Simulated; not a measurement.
# Single-point calculation of HfNO

HfNO (slab, 6 atoms in the cell), computed with DFT, PBE, dispersion d3bj, plane waves, PAW, PAW set soft_1.

The run did not end well. Figures and captions count atoms from 1; the log counts them from 0 in places.

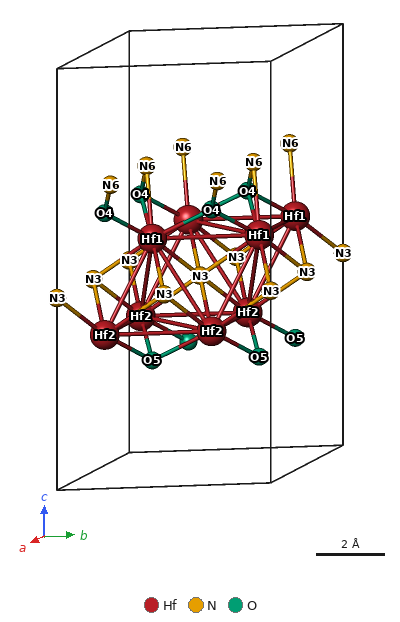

Figure 1. The input geometry (ball-and-stick view of the 2 × 2 repeat of the cell, with the vacuum cut short, seen slightly off an axis; atoms are numbered from 1 in the order of the input). An atom can appear more than once, as a periodic image.

**Input file**
```yaml
crystal:
  lattice:
    - [3.2143019797, 0.0, 0.0]
    - [-1.6071509899, 2.7836671698, 0.0]
    - [0.0, 0.0, 20.1530015865]
  atoms:
    - { symbol: Hf, position: [0.3333333333, 0.6666666666, 0.3802011509] }
    - { symbol: Hf, position: [0.6666666667, 0.3333333333, 0.2476458491] }
    - { symbol: "N", position: [0.0, 0.0, 0.3139235] }
    - { symbol: O, position: [0.6666666667, 0.3333333333, 0.4293654] }
    - { symbol: O, position: [0.3333333333, 0.6666666666, 0.1984816] }
    - { symbol: "N", position: [1.0, 0.5, 0.4803080159], spin: 3.0 }
  symmetry: { detect: false }
kpoints:
  mp_grid: { grid: [9, 9, 1] }
hamiltonian:
  xc: pbe
  pseudopotentials: { kind: paw, paw: { folder: soft_1 } }
  dispersion: d3bj
scf:
  occupations: { method: gaussian, width: 0.1 }
  lower_state_search: light
  algorithm: direct_min
output:
  forces: true
  eigenvalues: true
magnetization:
  spin_polarized: true
efield:
  axis: 3
  dipole_correction: true
  ramp_width: 0.04
```

Command:
```bash
dft run input.yaml --threads 1 --pin off --max-ram 3072MiB --backend cpu --events-out ev --progress --plain --runs-dir out
```

**Output**
```
Engine: dft, aarch64-unknown-linux-gnu
Pseudopotentials: kind: paw
Pseudopotential: Hf, paw, valence charge 26, recommended cutoff 420 eV (normal), [file]
Pseudopotential: N, paw, valence charge 5, recommended cutoff 420 eV (normal), [file]
Pseudopotential: O, paw, valence charge 6, recommended cutoff 420 eV (normal), [file]
Functional definition: PBE
  parameter kappa = 0.804
  parameter beta = 0.06672455060314922
  exchange = pbe_x(kappa = kappa, mu = beta*pi^2/3)
  correlation = pbe_c(beta = beta)
Crystal: 6 atoms, lattice volume = 180.320 Å³
Basis set: ecut = 420 eV, 3571 PW (Γ), exchange–correlation on 48×48×270 points (8 copies of the dense FFT grid, shifted against one another)
Bands: 47, of which v1, the nominal top of the filled ones, is band 37 counted from 1 (36 counted from 0)
Symmetry: 1 space group operations
k-points: 41 of 81 (time reversal used)
Non-local potential: Hf, projectors of the file, l = 0: 3, l = 1: 2, l = 2: 2, l = 3: 3
Non-local potential: N, projectors of the file, l = 0: 2, l = 1: 2, l = 2: 1
Non-local potential: O, projectors of the file, l = 0: 2, l = 1: 2, l = 2: 1
PAW form: soft (Blöchl's): semilocal exchange-correlation on the pseudo side does not see the compensation charge
PAW one-centre angular grid: Hf, 590 points (default); XC on 64 Gauss nodes
PAW one-centre angular grid: N, 110 points (default); XC on 64 Gauss nodes
PAW one-centre angular grid: O, 110 points (default); XC on 64 Gauss nodes
Initial density: superposition of atomic densities (neutral atoms: chi_scale 0, normalization atom)
Starting moments: Σ|m| = 3 μB on 1 of 6 sites
Initial wavefunctions: pseudopotential atomic-orbital guess
Functional: x = pbe(κ = 0.804, μ = 0.2195149727645171), c = pbe(β = 0.06672455060314922)
iter 1 solved again at ethr=2.50e-2 eV; its pass at ethr=1.00e-1 eV (dr2=1.85e1 eV) is discarded
SCF iter   1: F=—  HF=-33355.500363 eV  |F-HF|=—  |Δ(HF+E_count)|=         —  Δρ=5.92e-2 (↑5.92e-2 ↓5.85e-2)  dr2=1.83e1  dr2_m=1.82e0  M=1.152 μB ∫|m|=1.283 μB  β_m=0.49  ethr=2.50e-2  p=0.000 e·Å  D=1.62e-5 V/Å  ΔV_dip=-0.00 eV  dr2_dipole=7.38e-2  V_vac-E_F(+/−)=6.31/6.31 eV  ⟨swp⟩=2.2  Hψ=17828  notcnv=0
Mixer restart at iter 1: flushing history
efield: sawtooth ramp at fractional position 0.8194 (placed from the atoms, in the widest stretch of the axis that holds none; the zero of the levels goes with the place), width 0.0400; the density the first Hamiltonian is built on has a dipole p = 0.000 e·Å; the dipole correction subtracts the counter field D = 1.62e-5 V/Å, which shifts the + side's vacuum level by -0.00 eV against the − side's; the planar-averaged density in the ramp window peaks in size at 1.1e-5 e/Å³
preconditioner: auto → LDOS  [metal: Δε(μ)=0.035 eV  Ē_g=17.897 eV  σ=0.100 eV  W_gap=0.20  n_scr=44 (ndim 8)  ℏωp=23.1 eV  f_vac=0.599  D(μ)=2.88/eV (n_scr^D=10)]
spin=Collinear: LDOS preconditioning applied to the charge; magnetization (m = ρ↑ − ρ↓) channel mixes plain (no charge-response kernel on spin).
SCF iter   2: F=—  HF=-33352.440763 eV  |F-HF|=—  |Δ(HF+E_count)|=    3.06e0  Δρ=3.50e-2 (↑3.46e-2 ↓3.50e-2)  dr2=5.88e0  dr2_m=7.57e-1  M=0.929 μB ∫|m|=1.044 μB  β_m=0.49  ethr=2.48e-2  p=-0.046 e·Å  D=-4.63e-2 V/Å  ΔV_dip=0.93 eV  dr2_dipole=1.22e-3  V_vac-E_F(+/−)=6.20/5.26 eV  ⟨swp⟩=3.7  Hψ=8045  notcnv=0  defer=37
density mixer auto → msr1: a metal under ldos (density of states about μ 0.71 of a free-electron gas's, 44 screened modes)
SCF iter   3: F=—  HF=-33351.111330 eV  |F-HF|=—  |Δ(HF+E_count)|=    1.33e0  Δρ=1.12e-2 (↑1.12e-2 ↓9.76e-3)  dr2=7.45e-1  dr2_m=3.22e-2  M=0.724 μB ∫|m|=0.811 μB  ethr=7.94e-3  p=-0.099 e·Å  D=-9.89e-2 V/Å  ΔV_dip=1.99 eV  dr2_dipole=1.18e-1  V_vac-E_F(+/−)=6.23/4.24 eV  ⟨swp⟩=5.4  Hψ=10278  notcnv=0  defer=50
Mixer restart at iter 3: flushing history
SCF iter   4: F=—  HF=-33351.044118 eV  |F-HF|=—  |Δ(HF+E_count)|=   6.72e-2  Δρ=6.52e-3 (↑5.40e-3 ↓6.52e-3)  dr2=5.99e-1  dr2_m=1.45e-3  M=0.834 μB ∫|m|=0.893 μB  ethr=1.01e-3  p=-0.124 e·Å  D=-1.25e-1 V/Å  ΔV_dip=2.52 eV  dr2_dipole=4.43e-2  V_vac-E_F(+/−)=6.82/4.30 eV  ⟨swp⟩=5.6  Hψ=10095  notcnv=0  defer=53
iter 5 solved again at ethr=1.05e-5 eV; its pass at ethr=8.09e-4 eV (dr2=7.77e-3 eV) is discarded
SCF iter   5: F=—  HF=-33350.990628 eV  |F-HF|=—  |Δ(HF+E_count)|=   5.35e-2  Δρ=5.15e-4 (↑4.38e-4 ↓5.15e-4)  dr2=6.99e-3  dr2_m=4.16e-5  M=0.951 μB ∫|m|=1.006 μB  ethr=1.05e-5  p=-0.115 e·Å  D=-1.15e-1 V/Å  ΔV_dip=2.33 eV  dr2_dipole=1.31e-3  V_vac-E_F(+/−)=6.62/4.29 eV  ⟨swp⟩=5.4  Hψ=17290  notcnv=0  defer=74
Mixer restart at iter 5: flushing history
eigensolver tolerance schedule: the retry pair's looser diagonalisation over-reported the residual by 0.11 of it (diagonalisation noise at 0.11 of the residual, at the tolerance the schedule requests for it); recorded, not acted on — ethr = c·dr2/N_el stays at c = 1.0e-1
SCF iter   6: F=—  HF=-33350.989914 eV  |F-HF|=—  |Δ(HF+E_count)|=         —  Δρ=9.43e-5 (↑4.83e-5 ↓9.43e-5)  dr2=6.68e-5  dr2_m=4.84e-6  M=0.985 μB ∫|m|=1.037 μB  ethr=9.45e-6  p=-0.117 e·Å  D=-1.18e-1 V/Å  ΔV_dip=2.37 eV  dr2_dipole=1.61e-5  V_vac-E_F(+/−)=6.70/4.33 eV  ⟨swp⟩=2.4  Hψ=7011  notcnv=0  defer=16
Mixer restart at iter 6: flushing history
SCF iter   7: F=—  HF=-33350.989939 eV  |F-HF|=—  |Δ(HF+E_count)|=   2.52e-5  Δρ=3.07e-5 (↑3.07e-5 ↓2.98e-5)  dr2=2.77e-6  dr2_m=3.75e-7  M=0.985 μB ∫|m|=1.038 μB  ethr=9.03e-8  p=-0.117 e·Å  D=-1.17e-1 V/Å  ΔV_dip=2.37 eV  dr2_dipole=1.26e-8  V_vac-E_F(+/−)=6.69/4.32 eV  ⟨swp⟩=4.0  Hψ=10076  notcnv=0  defer=1
Mixer restart at iter 7: flushing history
SCF iter   8: F=—  HF=-33350.989933 eV  |F-HF|=—  |Δ(HF+E_count)|=   6.11e-6  Δρ=2.42e-5 (↑2.42e-5 ↓2.19e-5)  dr2=1.26e-5  dr2_m=2.04e-7  M=0.987 μB ∫|m|=1.039 μB  ethr=3.75e-9  p=-0.117 e·Å  D=-1.18e-1 V/Å  ΔV_dip=2.37 eV  dr2_dipole=1.73e-6  V_vac-E_F(+/−)=6.69/4.32 eV  ⟨swp⟩=4.1  Hψ=11063  notcnv=0  defer=1
Mixer restart at iter 8: flushing history
SCF iter   9: F=—  HF=-33350.989934 eV  |F-HF|=—  |Δ(HF+E_count)|=   2.72e-7  Δρ=1.64e-5 (↑1.62e-5 ↓1.64e-5)  dr2=1.43e-6  dr2_m=2.81e-8  M=0.987 μB ∫|m|=1.039 μB  ethr=3.75e-9  p=-0.117 e·Å  D=-1.17e-1 V/Å  ΔV_dip=2.37 eV  dr2_dipole=2.18e-8  V_vac-E_F(+/−)=6.69/4.32 eV  ⟨swp⟩=4.0  Hψ=10785  notcnv=0
SCF iter  10: F=—  HF=-33350.989932 eV  |F-HF|=—  |Δ(HF+E_count)|=   1.39e-6  Δρ=8.87e-6 (↑4.91e-6 ↓8.87e-6)  dr2=8.92e-7  dr2_m=3.26e-8  M=0.987 μB ∫|m|=1.039 μB  ethr=1.94e-9  p=-0.117 e·Å  D=-1.17e-1 V/Å  ΔV_dip=2.37 eV  dr2_dipole=4.83e-8  V_vac-E_F(+/−)=6.69/4.32 eV  ⟨swp⟩=3.2  Hψ=7688  notcnv=0
SCF iter  11: F=—  HF=-33350.989932 eV  |F-HF|=—  |Δ(HF+E_count)|=   2.64e-8  Δρ=2.04e-6 (↑2.04e-6 ↓1.65e-6)  dr2=1.41e-8  dr2_m=2.88e-9  M=0.988 μB ∫|m|=1.040 μB  ethr=1.21e-9  p=-0.117 e·Å  D=-1.17e-1 V/Å  ΔV_dip=2.37 eV  dr2_dipole=1.27e-10  V_vac-E_F(+/−)=6.69/4.32 eV  ⟨swp⟩=2.0  Hψ=6930  notcnv=0
```

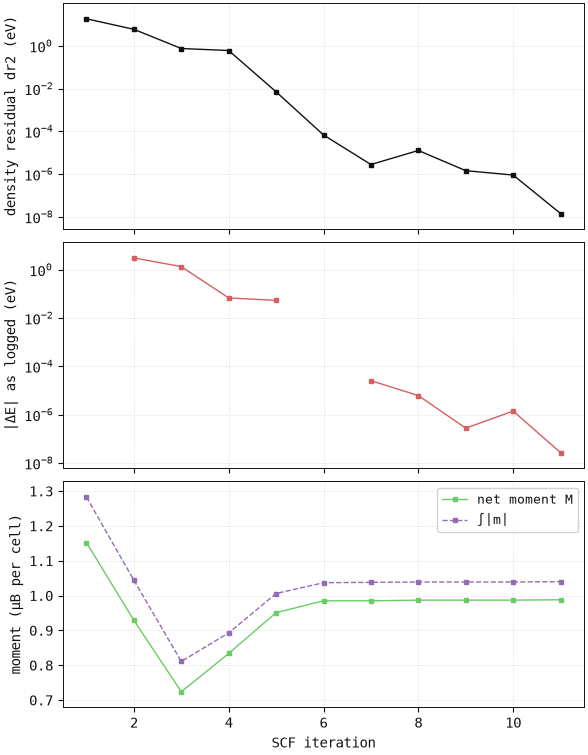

Figure 2. Convergence of the self-consistent field: density residual dr2, size of the energy change and magnetic moment against the SCF iteration. The run ended after 11 iterations. The net moment goes from 1.2 to 1.0 μB per cell.

**Outcome**

```csv
quantity,value
outcome,stopped at the time limit
hardware,"1 thread of Arm Neoverse V2, 24 GiB of memory available, shared host"
wall time,6 min
peak memory,1.4 GiB
```

**What went wrong**

Settings chosen away from the usual ones: crystal.symmetry set to {"detect": false}; scf.lower_state_search set to light; scf.algorithm set to direct_min; basis.ecutwfc removed. The run was cut off by its time limit, so the output is incomplete.
